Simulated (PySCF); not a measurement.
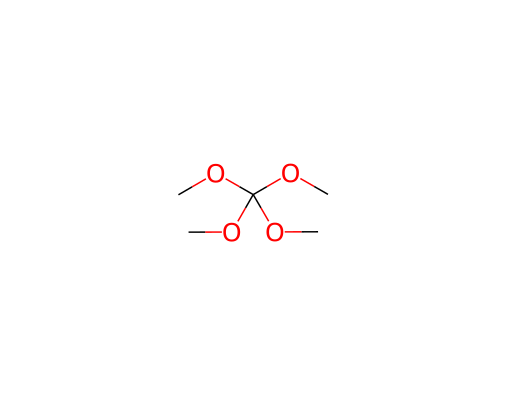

The drawing above gives the connectivity. Computed geometry: PBE0-D3(BJ)/def2-SVP optimisation. No frequency run is at hand to confirm it as a minimum.

What does the molecule look like in three dimensions?

It has 21 atoms: 5 carbon, 12 hydrogen and 4 oxygen (C₅H₁₂O₄). As SMILES it reads `COC(OC)(OC)OC`. It has no ring. Among its groups: ether. This geometry has S4 symmetry. Coordination: 5 C tetrahedral; 4 O bent.

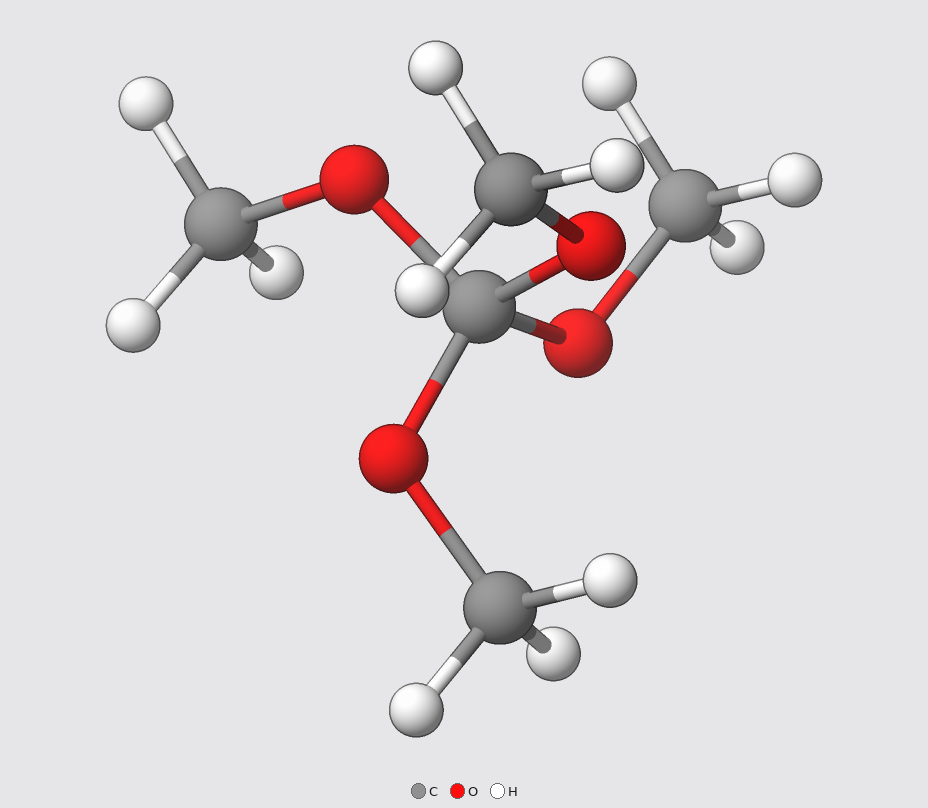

Run time: the PBE0-D3(BJ)/def2-SVP geometry optimisation behind this (21 atoms in its input) took 2.5 min on one thread (processor not recorded).
